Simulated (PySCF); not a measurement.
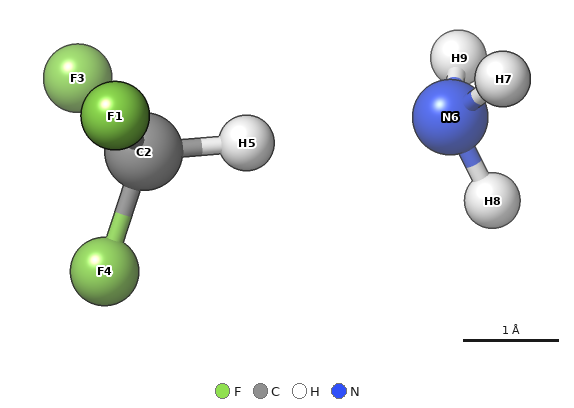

The input geometry (ball-and-stick view, seen at a tilt; atoms are numbered from 1 in the order of the input). Bond lengths as drawn: C–F 1.34 Å, C–H 1.10 Å and H–N 1.02 Å.

**Run report: CH$_{4}$F$_{3}$N, spin–spin coupling calculation**

System: CH$_{4}$F$_{3}$N.
Method: B3LYP/pcJ-1 indirect spin-spin coupling, non-relativistic, gas phase (PySCF 2.14.0).

The geometry comes from this level: PBE0-D3(BJ)/def2-SVPD. Figures and captions count atoms from 1; the log counts them from 0 in places.

**Input file**
```
{"job": {"kind": "j", "xc": "B3LYP", "basis": "pcJ-1"}, "charge": 0, "multiplicity": 1, "parts": [{"atoms": "0-4", "charge": 0, "multiplicity": 1}, {"atoms": "5-8", "charge": 0, "multiplicity": 1}]}
F      1.005242     0.519008    -0.310324
C     -0.143244    -0.133525    -0.100296
F     -0.387434    -0.127707     1.214848
F      0.026117    -1.403695    -0.483806
H     -0.972629     0.337901    -0.651539
N     -2.754554     1.283566    -1.606180
H     -2.525986     2.138301    -2.106341
H     -3.207951     0.661927    -2.270208
H     -3.448731     1.526344    -0.904416
```

The first line tells a small driver script what to run in PySCF; the rest is the geometry in Å.

Run as:
```bash
OMP_NUM_THREADS=1 python <driver script> task.json out
```

**Log**
```
coarse grid: 7888 points
cycle   1  E = -394.6318749301  dE =  4.573e-01  |g| = 9.381e-01  |ddm| = 2.109e+00
cycle   2  E = -394.4537491379  dE =  1.781e-01  |g| = 1.449e+00  |ddm| = 1.077e+00
cycle   3  E = -394.7741944275  dE = -3.204e-01  |g| = 3.450e-02  |ddm| = 6.736e-01
cycle   4  E = -394.7743273768  dE = -1.329e-04  |g| = 1.966e-02  |ddm| = 2.897e-02
cycle   5  E = -394.7743798685  dE = -5.249e-05  |g| = 7.662e-03  |ddm| = 1.428e-02
cycle   6  E = -394.7743908824  dE = -1.101e-05  |g| = 6.534e-04  |ddm| = 5.300e-03
cycle   7  E = -394.7743909520  dE = -6.961e-08  |g| = 2.450e-04  |ddm| = 5.241e-04
final grid: 78504 points
cycle   8  E = -394.8156222010  dE = -1.392e-04  |g| = 7.321e-03  |ddm| = 1.355e-02
cycle   9  E = -394.8156134623  dE =  8.739e-06  |g| = 1.040e-02  |ddm| = 8.883e-03
cycle  10  E = -394.8156305970  dE = -1.713e-05  |g| = 1.786e-04  |ddm| = 5.115e-03
cycle  11  E = -394.8156306005  dE = -3.467e-09  |g| = 8.780e-05  |ddm| = 1.442e-04
cycle  12  E = -394.8156306014  dE = -9.560e-10  |g| = 4.009e-05  |ddm| = 7.205e-05
cycle  13  E = -394.8156306017  dE = -2.576e-10  |g| = 5.496e-06  |ddm| = 2.111e-05
converged SCF energy = -394.8156306017

Indirect spin-spin couplings (Hz)
  i      j    bonds     total        FC       PSO       DSO        SD
  0 F    1 C    1   -351.571  -327.949   -34.147     1.181     9.344
  0 F    2 F    2     70.819    33.005   -17.461    -0.742    56.017
  0 F    3 F    2     69.921    32.359   -17.651    -0.746    55.959
  0 F    4 H    2     88.259    92.506    -0.383    -1.044    -2.820
  0 F    5 N   99     -1.389    -1.202    -0.114     0.010    -0.083
  0 F    6 H   99      0.264     0.198     0.269    -0.153    -0.050
  1 C    2 F    1   -351.038  -327.449   -34.133     1.182     9.361
  1 C    3 F    1   -351.555  -327.941   -34.142     1.181     9.346
  1 C    4 H    1    255.264   253.845    -1.102     1.738     0.783
  1 C    5 N   99     -9.649    -9.540     0.022    -0.032    -0.099
  1 C    6 H   99     -0.343    -0.431    -0.011     0.047     0.052
  1 C    7 H   99     -0.377    -0.461    -0.017     0.053     0.048
  1 C    8 H   99     -0.455    -0.524    -0.037     0.073     0.033
  2 F    3 F    2     70.963    33.052   -17.381    -0.741    56.034
  2 F    4 H    2     87.495    91.875    -0.492    -1.010    -2.877
  2 F    5 N   99     -0.862    -0.709    -0.114     0.001    -0.040
  2 F    8 H   99      0.205     0.194     0.059     0.015    -0.063
  3 F    4 H    2     88.158    92.427    -0.400    -1.038    -2.829
  3 F    5 N   99     -1.273    -1.095    -0.114     0.008    -0.072
  3 F    7 H   99      0.247     0.193     0.224    -0.115    -0.055
  4 H    5 N   99      2.757     2.844     0.417    -0.282    -0.221
  4 H    6 H   99      0.361     0.201    -0.282     0.365     0.076
  4 H    7 H   99      0.369     0.210    -0.309     0.393     0.074
  4 H    8 H   99      0.379     0.229    -0.369     0.453     0.066
  5 N    6 H    1    -63.657   -60.340    -3.008    -0.103    -0.205
  5 N    7 H    1    -63.648   -60.331    -3.008    -0.104    -0.205
  5 N    8 H    1    -63.617   -60.303    -3.005    -0.105    -0.205
  6 H    7 H    2    -10.602   -11.540     5.434    -5.001     0.505
  6 H    8 H    2    -10.642   -11.582     5.419    -4.987     0.507
  7 H    8 H    2    -10.640   -11.580     5.418    -4.986     0.507

== part 1 alone, relaxed ==
coarse grid: 4968 points
cycle   1  E = -338.0920175900  dE =  5.732e-01  |g| = 8.610e-01  |ddm| = 1.741e+00
cycle   2  E = -337.9486280132  dE =  1.434e-01  |g| = 1.344e+00  |ddm| = 8.914e-01
cycle   3  E = -338.2056846739  dE = -2.571e-01  |g| = 2.560e-02  |ddm| = 5.375e-01
cycle   4  E = -338.2057572786  dE = -7.260e-05  |g| = 1.021e-02  |ddm| = 1.530e-02
cycle   5  E = -338.2057697459  dE = -1.247e-05  |g| = 2.357e-03  |ddm| = 5.791e-03
cycle   6  E = -338.2057708159  dE = -1.070e-06  |g| = 2.213e-04  |ddm| = 1.654e-03
final grid: 51392 points
cycle   7  E = -338.2425514566  dE = -1.270e-04  |g| = 5.201e-03  |ddm| = 9.256e-03
cycle   8  E = -338.2425477683  dE =  3.688e-06  |g| = 7.248e-03  |ddm| = 4.650e-03
cycle   9  E = -338.2425549354  dE = -7.167e-06  |g| = 2.064e-04  |ddm| = 2.810e-03
cycle  10  E = -338.2425549412  dE = -5.800e-09  |g| = 3.928e-05  |ddm| = 1.234e-04
cycle  11  E = -338.2425549413  dE = -1.471e-10  |g| = 2.397e-05  |ddm| = 2.874e-05
converged SCF energy = -338.2425549413

Indirect spin-spin couplings (Hz)
  i      j    bonds     total        FC       PSO       DSO        SD
  0 F    1 C    1   -353.086  -326.775   -35.950     1.165     8.475
  0 F    2 F    2     63.920    32.967   -22.546    -0.857    54.356
  0 F    3 F    2     63.467    32.648   -22.664    -0.857    54.340
  0 F    4 H    2     87.353    92.247    -0.732    -1.246    -2.916
  1 C    2 F    1   -353.053  -326.720   -35.967     1.164     8.470
  1 C    3 F    1   -353.059  -326.721   -35.970     1.164     8.468
  1 C    4 H    1    241.397   240.398    -1.179     1.700     0.478
  2 F    3 F    2     63.445    32.403   -22.423    -0.858    54.323
  2 F    4 H    2     87.359    92.267    -0.745    -1.244    -2.919
  3 F    4 H    2     87.347    92.251    -0.741    -1.245    -2.918

== part 2 alone, relaxed ==
coarse grid: 2928 points
cycle   1  E = -56.5233369153  dE = -8.513e-02  |g| = 4.106e-01  |ddm| = 1.172e+00
cycle   2  E = -56.4944982514  dE =  2.884e-02  |g| = 5.613e-01  |ddm| = 5.523e-01
cycle   3  E = -56.5591590073  dE = -6.466e-02  |g| = 1.979e-02  |ddm| = 3.136e-01
cycle   4  E = -56.5592238902  dE = -6.488e-05  |g| = 3.578e-03  |ddm| = 1.460e-02
cycle   5  E = -56.5592260344  dE = -2.144e-06  |g| = 1.772e-04  |ddm| = 1.955e-03
final grid: 27112 points
cycle   6  E = -56.5632997422  dE = -1.142e-05  |g| = 4.379e-03  |ddm| = 5.202e-03
cycle   7  E = -56.5632961214  dE =  3.621e-06  |g| = 6.215e-03  |ddm| = 5.441e-03
cycle   8  E = -56.5633035909  dE = -7.470e-06  |g| = 7.601e-05  |ddm| = 3.130e-03
cycle   9  E = -56.5633035919  dE = -9.750e-10  |g| = 9.823e-06  |ddm| = 4.016e-05
converged SCF energy = -56.5633035919

Indirect spin-spin couplings (Hz)
  i      j    bonds     total        FC       PSO       DSO        SD
  0 N    1 H    1    -61.873   -58.414    -3.159    -0.075    -0.225
  0 N    2 H    1    -61.872   -58.413    -3.159    -0.075    -0.225
  0 N    3 H    1    -61.873   -58.414    -3.159    -0.075    -0.225
  1 H    2 H    2     -9.975   -10.924     5.704    -5.229     0.474
  1 H    3 H    2     -9.974   -10.923     5.704    -5.229     0.474
  2 H    3 H    2     -9.975   -10.924     5.704    -5.229     0.474
```

**Summary**

```json
{"quantity": "outcome", "value": "converged"}
{"quantity": "total energy", "value": "−394.815631 hartree"}
{"quantity": "HOMO", "value": "−7.92 eV"}
{"quantity": "LUMO", "value": "0.63 eV"}
{"quantity": "dipole moment", "value": "4.29 D"}
{"quantity": "hardware", "value": "1 CPU thread, shared host"}
{"quantity": "wall time", "value": "14 s"}
{"quantity": "peak memory", "value": "0.79 GiB"}
```

Hardware used: one thread of AMD EPYC 9R45. The machine was shared with other jobs.
